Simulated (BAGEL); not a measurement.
# triplet BSiH4Cl at 5 levels

Wanted: a comparison of 5 runs (UHF/3-21G, ROHF/6-31G*, UHF/6-31G*, ROHF/6-311+G**, UHF/6-311+G**) of triplet BSiH4Cl. 

Program for the calculation: BAGEL 1.2.2.

12 further runs of the same task are left out: 12 set aside as unsound or not needed.

## 1. The system as given

The species is BSiH4Cl (7 atoms), meant as a triplet with charge 0. SMILES of the parent species: `[SiH3]BCl`. The shape is that of a GFN2-xTB optimisation. That shape belongs to the parent species and isn't relaxed for this state.

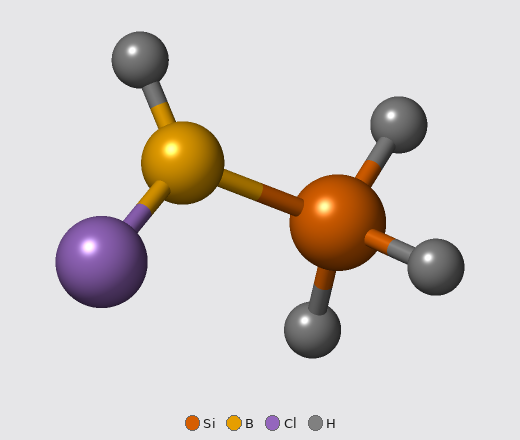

Viewed from a chosen angle; silicon orange, boron amber, chlorine purple, hydrogen grey.

## 2. A single-point energy at UHF/3-21G (density fitting with qzvpp-jkfit) (run 1)

File hf.json:

```json
{ "bagel" : [

{
  "title" : "molecule",
  "basis" : "3-21g",
  "df_basis" : "qzvpp-jkfit",
  "angstrom" : true,
  "geometry" : [
    { "atom" : "Si", "xyz" : [      -0.613170,       0.476560,      -0.272370 ] },
    { "atom" : "B", "xyz" : [       0.860710,      -0.571180,       0.529800 ] },
    { "atom" : "Cl", "xyz" : [       1.555910,      -1.860250,      -0.325120 ] },
    { "atom" : "H", "xyz" : [      -1.798580,      -0.345720,      -0.552330 ] },
    { "atom" : "H", "xyz" : [      -0.238210,       1.089150,      -1.554060 ] },
    { "atom" : "H", "xyz" : [      -1.081290,       1.578010,       0.576980 ] },
    { "atom" : "H", "xyz" : [       1.314620,      -0.366560,       1.597100 ] }
  ]
},

{
  "title" : "uhf",
  "nopen" : 2
},

{
  "title" : "print",
  "file" : "orbitals.molden",
  "orbitals" : true
}

]}
```

Run with:

```bash
$ BAGEL_NUM_THREADS=1 BAGEL hf.json > hf.out
```

The program printed:

```text
* using 1 threads per process

  ===============================================================
  ===============================================================

  *** Geometry ***

  { "atom" : "Si", "xyz" : [     -1.158723,      0.900568,     -0.514705 ] },
  { "atom" : "B", "xyz" : [      1.626506,     -1.079374,      1.001177 ] },
  { "atom" : "Cl", "xyz" : [      2.940244,     -3.515363,     -0.614388 ] },
  { "atom" : "H", "xyz" : [     -3.398824,     -0.653316,     -1.043752 ] },
  { "atom" : "H", "xyz" : [     -0.450152,      2.058195,     -2.936748 ] },
  { "atom" : "H", "xyz" : [     -2.043342,      2.982007,      1.090334 ] },
  { "atom" : "H", "xyz" : [      2.484272,     -0.692698,      3.018082 ] },

  Number of auxiliary basis functions:      403

  Since a DF basis is specified, we compute 2- and 3-index integrals:
    o Being stored without compression. Storage requirement is 0.006 GB

  Number of basis functions:       43
  Number of electrons      :       40

    * METHOD: MOLECULE                             0.12

  *** Open-shell HF ***

  === Nuclear Repulsion ===
   119.2285578678

      * DIIS with orbital gradients will be used.

  === UHF iteration (3-21g) ===
      0       -771.35466241          0.02046221           0.05
      1       -771.39570759          0.00782507           0.05
      2       -771.40089489          0.00269649           0.05
      3       -771.40189737          0.00117033           0.05
      4       -771.40220233          0.00033885           0.05
      5       -771.40226926          0.00018000           0.05
      6       -771.40229216          0.00010226           0.05
      7       -771.40230049          0.00003711           0.05
      8       -771.40230141          0.00001621           0.07
      9       -771.40230167          0.00000928           0.05
     10       -771.40230173          0.00000510           0.05
     11       -771.40230175          0.00000333           0.05
     12       -771.40230176          0.00000202           0.05
     13       -771.40230176          0.00000080           0.04
     14       -771.40230176          0.00000021           0.05
     15       -771.40230176          0.00000012           0.04
     16       -771.40230176          0.00000007           0.04
     17       -771.40230176          0.00000004           0.04
     18       -771.40230176          0.00000003           0.04
     19       -771.40230176          0.00000001           0.04
     20       -771.40230176          0.00000001           0.04
    * SCF iteration converged.

    * S^2 (UHF) is 2.0111

    * Permanent dipole moment:
           (    0.547668,    -0.569380,     0.023644) a.u.

    * METHOD: UHF                                  1.10

    * METHOD: PRINT                                0.00

  ===============================================================
```

It took 1.5 s on 1 thread of Intel Xeon Platinum 8488C (Sapphire Rapids), shared host; peak memory 0.08 GiB.

## 3. The energy at ROHF/6-31G(d) (density fitting with qzvpp-jkfit, spherical functions) (run 2)

File input.json:

```json
{ "bagel": [

{
  "title": "molecule",
  "basis": "6-31gs.json",
  "df_basis": "qzvpp-jkfit",
  "angstrom": true,
  "geometry": [
    { "atom": "Si", "xyz": [   -0.613170,    0.476560,   -0.272370 ] },
    { "atom": "B", "xyz": [    0.860710,   -0.571180,    0.529800 ] },
    { "atom": "Cl", "xyz": [    1.555910,   -1.860250,   -0.325120 ] },
    { "atom": "H", "xyz": [   -1.798580,   -0.345720,   -0.552330 ] },
    { "atom": "H", "xyz": [   -0.238210,    1.089150,   -1.554060 ] },
    { "atom": "H", "xyz": [   -1.081290,    1.578010,    0.576980 ] },
    { "atom": "H", "xyz": [    1.314620,   -0.366560,    1.597100 ] }
  ]
},
{ "title": "rohf", "nopen": 2 },
{ "title": "print", "file": "orbitals.molden", "orbitals": true }

]}
```

The basis set 6-31G* is read from a file made from the Basis Set Exchange's data (not shown).

Run with:

```bash
$ BAGEL_NUM_THREADS=1 BAGEL input.json > input.out
```

The program printed:

```text
* using 1 threads per process

  ===============================================================
  ===============================================================

  *** Geometry ***

  { "atom" : "Si", "xyz" : [     -1.158723,      0.900568,     -0.514705 ] },
  { "atom" : "B", "xyz" : [      1.626506,     -1.079374,      1.001177 ] },
  { "atom" : "Cl", "xyz" : [      2.940244,     -3.515363,     -0.614388 ] },
  { "atom" : "H", "xyz" : [     -3.398824,     -0.653316,     -1.043752 ] },
  { "atom" : "H", "xyz" : [     -0.450152,      2.058195,     -2.936748 ] },
  { "atom" : "H", "xyz" : [     -2.043342,      2.982007,      1.090334 ] },
  { "atom" : "H", "xyz" : [      2.484272,     -0.692698,      3.018082 ] },

  Number of auxiliary basis functions:      403

  Since a DF basis is specified, we compute 2- and 3-index integrals:
    o Being stored without compression. Storage requirement is 0.011 GB

  Number of basis functions:       58
  Number of electrons      :       40

    * METHOD: MOLECULE                             0.15

  *** Open-shell HF ***

  === Nuclear Repulsion ===
   119.2285578678

      * DIIS with orbital gradients will be used.

  === ROHF iteration (6-31gs.json) ===
      0       -775.21330853          0.01996599           0.07
      1       -775.26173702          0.00647977           0.06
      2       -775.26800554          0.00277516           0.06
      3       -775.26972540          0.00153553           0.06
      4       -775.27050880          0.00088916           0.06
      5       -775.27099474          0.00055577           0.06
      6       -775.27125501          0.00019913           0.06
      7       -775.27139576          0.00008151           0.06
      8       -775.27141998          0.00002139           0.06
      9       -775.27143065          0.00000800           0.06
     10       -775.27143261          0.00000325           0.06
     11       -775.27143301          0.00000140           0.06
     12       -775.27143301          0.00000070           0.06
     13       -775.27143304          0.00000030           0.06
     14       -775.27143308          0.00000013           0.06
     15       -775.27143311          0.00000007           0.06
     16       -775.27143312          0.00000003           0.06
     17       -775.27143313          0.00000002           0.06
     18       -775.27143313          0.00000001           0.06
    * SCF iteration converged.

    * S^2 (ROHF) is 2.0000

    * Permanent dipole moment:
           (    0.568359,    -0.581624,     0.038361) a.u.

    * METHOD: ROHF                                 1.24

    * METHOD: PRINT                                0.01

  ===============================================================
```

It took 1.7 s on 1 thread of Intel Xeon Platinum 8488C (Sapphire Rapids), shared host; peak memory 0.08 GiB.

Run 3 isn't shown in full; the table further down has it.

## 4. The energy at ROHF/6-311+G(d,p) (density fitting with qzvpp-jkfit) (run 4)

File input.json:

```json
{ "bagel": [

{
  "title": "molecule",
  "basis": "6-311+gss.json",
  "df_basis": "qzvpp-jkfit",
  "angstrom": true,
  "geometry": [
    { "atom": "Si", "xyz": [      -0.613170,       0.476560,      -0.272370 ] },
    { "atom": "B", "xyz": [       0.860710,      -0.571180,       0.529800 ] },
    { "atom": "Cl", "xyz": [       1.555910,      -1.860250,      -0.325120 ] },
    { "atom": "H", "xyz": [      -1.798580,      -0.345720,      -0.552330 ] },
    { "atom": "H", "xyz": [      -0.238210,       1.089150,      -1.554060 ] },
    { "atom": "H", "xyz": [      -1.081290,       1.578010,       0.576980 ] },
    { "atom": "H", "xyz": [       1.314620,      -0.366560,       1.597100 ] }
  ]
},

{
  "title": "rohf",
  "nopen": 2
},

{
  "title": "print",
  "file": "orbitals.molden",
  "orbitals": true
}

]}
```

The basis set 6-311+G** is read from a file made from the Basis Set Exchange's data (not shown).

Run with:

```bash
$ BAGEL_NUM_THREADS=1 BAGEL input.json > input.out
```

The program printed:

```text
* using 1 threads per process

  ===============================================================
  ===============================================================

  *** Geometry ***

  { "atom" : "Si", "xyz" : [     -1.158723,      0.900568,     -0.514705 ] },
  { "atom" : "B", "xyz" : [      1.626506,     -1.079374,      1.001177 ] },
  { "atom" : "Cl", "xyz" : [      2.940244,     -3.515363,     -0.614388 ] },
  { "atom" : "H", "xyz" : [     -3.398824,     -0.653316,     -1.043752 ] },
  { "atom" : "H", "xyz" : [     -0.450152,      2.058195,     -2.936748 ] },
  { "atom" : "H", "xyz" : [     -2.043342,      2.982007,      1.090334 ] },
  { "atom" : "H", "xyz" : [      2.484272,     -0.692698,      3.018082 ] },

  Number of auxiliary basis functions:      403

  Since a DF basis is specified, we compute 2- and 3-index integrals:
    o Being stored without compression. Storage requirement is 0.036 GB

  Number of basis functions:      106
  Number of electrons      :       40

    * METHOD: MOLECULE                             0.23

  *** Open-shell HF ***

  === Nuclear Repulsion ===
   119.2285578678

      * DIIS with orbital gradients will be used.

  === ROHF iteration (6-311+gss.json) ===
      0       -775.25486010          0.01903113           0.18
      1       -775.31754759          0.00764837           0.18
      2       -775.32762948          0.00351880           0.17
      3       -775.33059321          0.00154608           0.14
      4       -775.33197009          0.00087486           0.14
      5       -775.33280669          0.00057566           0.14
      6       -775.33328003          0.00020098           0.14
      7       -775.33352081          0.00008927           0.13
      8       -775.33354666          0.00003212           0.14
      9       -775.33356459          0.00001324           0.15
     10       -775.33356798          0.00000516           0.16
     11       -775.33356975          0.00000232           0.16
     12       -775.33356944          0.00000116           0.13
     13       -775.33356964          0.00000060           0.14
     14       -775.33356967          0.00000034           0.13
     15       -775.33356971          0.00000019           0.14
     16       -775.33356974          0.00000008           0.15
     17       -775.33356976          0.00000003           0.13
     18       -775.33356979          0.00000002           0.13
     19       -775.33356978          0.00000001           0.13
    * SCF iteration converged.

    * S^2 (ROHF) is 2.0000

    * Permanent dipole moment:
           (    0.555967,    -0.555681,     0.057905) a.u.

    * METHOD: ROHF                                 3.13

    * METHOD: PRINT                                0.02

  ===============================================================
```

Run time: 3.9 s. Hardware: 1 thread of Intel Xeon Platinum 8488C (Sapphire Rapids), shared host; peak memory 0.12 GiB.

## 5. A single-point energy at UHF/6-311+G(d,p) (density fitting with qzvpp-jkfit) (run 5)

File input.json:

```json
{ "bagel" : [

{
  "title" : "molecule",
  "basis" : "6-311+gss.json",
  "df_basis" : "qzvpp-jkfit",
  "angstrom" : "true",
  "geometry" : [
    { "atom" : "Si", "xyz" : [      -0.613170,       0.476560,      -0.272370 ] },
    { "atom" : "B", "xyz" : [       0.860710,      -0.571180,       0.529800 ] },
    { "atom" : "Cl", "xyz" : [       1.555910,      -1.860250,      -0.325120 ] },
    { "atom" : "H", "xyz" : [      -1.798580,      -0.345720,      -0.552330 ] },
    { "atom" : "H", "xyz" : [      -0.238210,       1.089150,      -1.554060 ] },
    { "atom" : "H", "xyz" : [      -1.081290,       1.578010,       0.576980 ] },
    { "atom" : "H", "xyz" : [       1.314620,      -0.366560,       1.597100 ] }
  ]
},

{ "title" : "uhf", "nopen" : 2 },

{ "title" : "print", "file" : "orbitals.molden", "orbitals" : "true" }

]}
```

The basis set 6-311+G** is read from a file made from the Basis Set Exchange's data (not shown).

Run with:

```bash
$ BAGEL_NUM_THREADS=1 BAGEL input.json > input.out
```

The program printed:

```text
* using 1 threads per process

  ===============================================================
  ===============================================================

  *** Geometry ***

  { "atom" : "Si", "xyz" : [     -1.158723,      0.900568,     -0.514705 ] },
  { "atom" : "B", "xyz" : [      1.626506,     -1.079374,      1.001177 ] },
  { "atom" : "Cl", "xyz" : [      2.940244,     -3.515363,     -0.614388 ] },
  { "atom" : "H", "xyz" : [     -3.398824,     -0.653316,     -1.043752 ] },
  { "atom" : "H", "xyz" : [     -0.450152,      2.058195,     -2.936748 ] },
  { "atom" : "H", "xyz" : [     -2.043342,      2.982007,      1.090334 ] },
  { "atom" : "H", "xyz" : [      2.484272,     -0.692698,      3.018082 ] },

  Number of auxiliary basis functions:      403

  Since a DF basis is specified, we compute 2- and 3-index integrals:
    o Being stored without compression. Storage requirement is 0.036 GB

  Number of basis functions:      106
  Number of electrons      :       40

    * METHOD: MOLECULE                             0.22

  *** Open-shell HF ***

  === Nuclear Repulsion ===
   119.2285578678

      * DIIS with orbital gradients will be used.

  === UHF iteration (6-311+gss.json) ===
      0       -775.25486010          0.01903113           0.14
      1       -775.32287069          0.00745151           0.14
      2       -775.33335782          0.00326492           0.14
      3       -775.33578514          0.00135676           0.14
      4       -775.33698903          0.00070182           0.15
      5       -775.33752157          0.00047935           0.13
      6       -775.33795896          0.00021148           0.13
      7       -775.33804310          0.00010504           0.13
      8       -775.33807047          0.00002934           0.14
      9       -775.33807200          0.00001252           0.13
     10       -775.33807225          0.00000624           0.13
     11       -775.33807233          0.00000393           0.13
     12       -775.33807236          0.00000201           0.14
     13       -775.33807237          0.00000096           0.13
     14       -775.33807237          0.00000062           0.13
     15       -775.33807237          0.00000032           0.13
     16       -775.33807237          0.00000011           0.13
     17       -775.33807237          0.00000004           0.14
     18       -775.33807237          0.00000002           0.13
     19       -775.33807237          0.00000001           0.13
    * SCF iteration converged.

    * S^2 (UHF) is 2.0141

    * Permanent dipole moment:
           (    0.526804,    -0.518535,     0.066638) a.u.

    * METHOD: UHF                                  2.84

    * METHOD: PRINT                                0.01

  ===============================================================
```

Run time: 3.6 s. Hardware: 1 thread of Intel Xeon Platinum 8488C (Sapphire Rapids), shared host; peak memory 0.12 GiB.

## 6. The series

```csv
run,level,energy (Eh),dipole moment (D),⟨S²⟩,wall time
1,UHF/3-21G (density fitting with qzvpp-jkfit),-771.402302,2.01,2.011,1.5 s
2,"ROHF/6-31G* (density fitting with qzvpp-jkfit, spherical functions)",-775.271433,2.07,2.000,1.7 s
3,"UHF/6-31G* (density fitting with qzvpp-jkfit, spherical functions)",-775.275562,1.95,2.013,1.9 s
4,ROHF/6-311+G** (density fitting with qzvpp-jkfit),-775.333570,2.00,2.000,3.9 s
5,UHF/6-311+G** (density fitting with qzvpp-jkfit),-775.338072,1.89,2.014,3.6 s
```

## 7. Results

| quantity | value |
| --- | --- |
| run 5: total energy | -775.33807 Eh |
| run 5: dipole moment | 1.89 D |
| run 5: ⟨S²⟩ | 2.014 |

The dipole moment (its size) runs from 1.89 D (UHF/6-311+G**) to 2.07 D (ROHF/6-31G*). The two ends differ in method and basis. All runs together took 13 s, the longest 3.9 s.
